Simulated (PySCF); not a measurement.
**CH4Be (BeMeH) at 6 levels**

Aim: a comparison of 6 runs (B2PLYP/STO-3G, UPBE0/STO-3G, wB97X-V/STO-3G, UMP2/STO-3G, NEVPT2(2,2)/STO-3G, UCCSD(T)/STO-3G) of CH4Be (BeMeH). Input form: a Python script.

Program for the calculation: PySCF 2.14.0.

5 further runs of the same task are left out: 1 that didn't finish, 4 set aside as unsound or not needed.

**1. The structure to begin with**

CH4Be has 6 atoms, charge 0, and is taken as a singlet. As SMILES, `[H][Be][CH3]`. The Be1–C2 distance was set to 4.832 Å, away from the relaxed value. At this shape a bond of the SMILES string is far longer than usual.

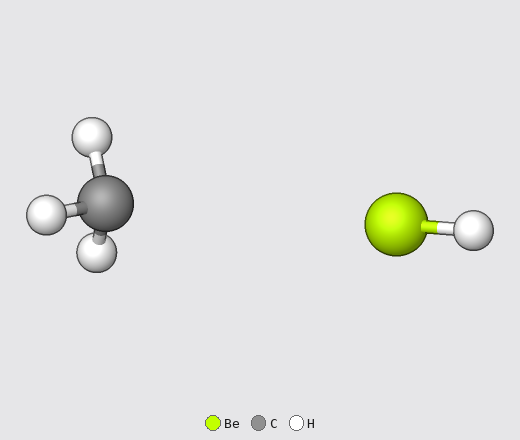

The structure, seen from a chosen angle (beryllium green, carbon grey, hydrogen white).

**2. The energy at B2PLYP/STO-3G (run 1)**

File job.py:

```python
from pyscf import gto, dft, mp

mol = gto.Mole()
mol.atom = '''
Be    -0.048630     0.030663    -8.065438
C      0.003118     0.000397     1.065711
H     -0.813433     1.684596     1.932661
H      1.886117    -0.136741     1.899250
H     -1.040408    -1.565033     1.913442
H     -0.053298     0.025012   -10.485743
'''
mol.unit = 'bohr'
mol.verbose = 4
mol.charge = 0
mol.spin = 0
mol.max_memory = 1860
mol.basis = 'sto-3g'
mol.build()

ks = dft.RKS(mol, xc='0.53*HF + 0.47*B88, 0.73*LYP')
ks.grids.level = 5
ks.conv_tol = 1e-10
ks.kernel()
if not ks.converged:
    ks = ks.newton().run(ks.mo_coeff, ks.mo_occ)

pt = mp.MP2(ks, frozen=1).run()
energy = ks.e_tot + 0.27 * pt.e_corr
print('PT2 part  %.8f' % (0.27 * pt.e_corr))
print('E(%s) = %.9f' % ('B2PLYP', energy))
```

Started as:

```bash
$ OMP_NUM_THREADS=1 python job.py
```

The program printed:

```text
PySCF version 2.14.0

[... 104 lines left out ...]
converged SCF energy = -54.1083442991469
[... 1 line left out ...]
******** <class 'pyscf.mp.mp2.RMP2'> ********
nocc = 6, nmo = 13
frozen orbitals 1
E(RMP2) = -54.5309027413522  E_corr = -0.422558442205321
E(SCS-RMP2) = -54.6027061011283  E_corr = -0.494361801981415
E_corr(same-spin) = -0.0146634561518893
E_corr(oppo-spin) = -0.407894986053432
PT2 part  -0.11409078
E(B2PLYP) = -54.222435079
```

Run time: 6.3 s. Hardware: 1 thread of Intel Xeon Platinum 8488C (Sapphire Rapids), shared host; peak memory 0.18 GiB.

**3. The energy at UPBE0/STO-3G (run 2)**

File run.py:

```python
from pyscf import gto, dft

system = gto.Mole()
system.atom = '''
Be      -0.025734       0.016226      -4.268046
C        0.001650       0.000210       0.563950
H       -0.430450       0.891450       1.022720
H        0.998090      -0.072360       1.005040
H       -0.550560      -0.828180       1.012550
H       -0.028204       0.013236      -5.548816
'''
system.max_memory = 1860
system.basis = 'sto-3g'
system.verbose = 3
system.build()

mf = dft.UKS(system, xc='pbe0')
mf.grids.level = 5
mf.conv_tol = 1e-10
mf.kernel()
if not mf.converged:
    mf = mf.newton().run(mf.mo_coeff, mf.mo_occ)
for _ in range(3):
    mo, _, stable, _ = mf.stability(return_status=True)
    if stable:
        break
    mf.kernel(mf.make_rdm1(mo, mf.mo_occ))

e_tot = mf.e_tot
print(f'total energy: {e_tot:.8f} hartree')
```

Started as:

```bash
$ OMP_NUM_THREADS=1 python run.py
```

The program printed:

```text
WARN: HOMO -0.124332664729308 >= LUMO -0.124351381249777

SCF not converged.
SCF energy = -53.7823780189991 after 50 cycles  <S^2> = 0.0044161401  2S+1 = 1.0087936
converged SCF energy = -54.2834854806424  <S^2> = 1.0016767  2S+1 = 2.2375671
<class 'pyscf.soscf.newton_ah.SecondOrderUKS'> wavefunction is stable in the internal stability analysis
total energy: -54.28348548 hartree
```

Wall time 40 s (1 thread of Intel Xeon Platinum 8488C (Sapphire Rapids), shared host); peak memory 0.39 GiB.

Runs 3 to 5 aren't shown in full; the table further down has their settings and results.

**4. A single-point energy at UCCSD(T)/STO-3G (run 6)**

File input.py:

```python
from pyscf import gto, scf, cc

system = gto.M(
    atom='''
Be      -0.025734       0.016226      -4.268046
C        0.001650       0.000210       0.563950
H       -0.430450       0.891450       1.022720
H        0.998090      -0.072360       1.005040
H       -0.550560      -0.828180       1.012550
H       -0.028204       0.013236      -5.548816
''',
    basis='sto-3g',
    charge=0,
    verbose=3,
    max_memory=1860,
)

calc0 = scf.UHF(system)
calc0.conv_tol = 1e-10
calc0.kernel()
if not calc0.converged:
    calc0 = calc0.newton().run(calc0.mo_coeff, calc0.mo_occ)
for _ in range(3):
    mo, _, stable, _ = calc0.stability(return_status=True)
    if stable:
        break
    calc0.kernel(calc0.make_rdm1(mo, calc0.mo_occ))

mycc = cc.CCSD(calc0, frozen=1)
mycc.kernel()
e_t = mycc.ccsd_t()
energy = mycc.e_tot + e_t
print('E = %.10f Eh' % energy)
```

Started as:

```bash
$ OMP_NUM_THREADS=1 python input.py
```

The program printed:

```text
converged SCF energy = -53.7758917200181  <S^2> = 2.6130653e-10  2S+1 = 1
<class 'pyscf.scf.uhf.UHF'> wavefunction has an internal instability
converged SCF energy = -53.9940962574535  <S^2> = 1.0085813  2S+1 = 2.2437302
<class 'pyscf.scf.uhf.UHF'> wavefunction is stable in the internal stability analysis
E(UCCSD) = -54.07456312012945  E_corr = -0.08046686267595052
UCCSD(T) correction = -0.000385353856103331
E = -54.0749484740 Eh
```

Run time: 1.4 s. Hardware: 1 thread of Intel Xeon Platinum 8488C (Sapphire Rapids), shared host; peak memory 0.12 GiB.

**5. All runs side by side**

| run | level | frozen core orbitals | follow instability | energy (Eh) | dipole moment (D) of the reference | HOMO energy (eV) | LUMO energy (eV) | wall time |
| --- | --- | --- | --- | --- | --- | --- | --- | --- |
| 1 | B2PLYP/STO-3G | 1 | – | -54.222435 | 0.30 | -3.07 | -0.97 | 6.3 s |
| 2 | UPBE0/STO-3G | – | yes | -54.283485 | 1.00 | -4.20 | 1.19 | 40 s |
| 3 | wB97X-V/STO-3G | – | – | -54.220109 | 0.50 | -4.14 | -0.38 | 33 s |
| 4 | UMP2/STO-3G | 1 | yes | -54.047086 | 0.93 | -7.46 | 5.35 | 1.1 s |
| 5 | NEVPT2(2,2)/STO-3G | – | – | -54.046539 | 0.76 | -3.31 | 0.49 | 1.1 s |
| 6 | UCCSD(T)/STO-3G | 1 | yes | -54.074948 | 0.93 | -7.46 | 5.35 | 1.4 s |

**6. What came out**

| quantity | value |
| --- | --- |
| run 6: total energy | -54.07495 Eh |
| run 6: dipole moment (Hartree–Fock density) | 0.93 D |
| run 6: HOMO energy (Hartree–Fock orbitals) | -7.46 eV |
| run 6: LUMO energy (Hartree–Fock orbitals) | 5.35 eV |
| run 6: HOMO–LUMO gap (Hartree–Fock orbitals) | 12.80 eV |
| run 6: correlation energy (1 core orbital frozen) | -80.9 mEh |
| run 6: (T) correction | -0.39 mEh |
| run 6: ⟨S²⟩ of the reference determinant | 1.009 |
| run 6: T1 diagnostic | 0.009 |

**Reading.** Over runs 1, 2, 3 the dipole moment (its size) runs from 0.30 D (B2PLYP/STO-3G) to 1.00 D (UPBE0/STO-3G). The two dipoles point in opposite directions. A double hybrid's value is that of its SCF part. Over runs 1, 2, 3 the HOMO–LUMO gap runs from 2.10 eV (B2PLYP/STO-3G) to 5.39 eV (UPBE0/STO-3G). Totals of different functionals can't be ranked against each other. In runs 1, 2, 3, 4, 5, 6 the basis is minimal, so the values are rough. In runs 1, 3 a closed-shell determinant meets a far-stretched bond, which it describes badly. Spin contamination of the reference: run 4 ⟨S²⟩ = 1.01, run 6 ⟨S²⟩ = 1.01, run 2 ⟨S²⟩ = 1.00. Where it is this large, the reference is a mixture of spin states, and values that rest on it are in doubt. All runs together took 84 s, the longest 40 s.
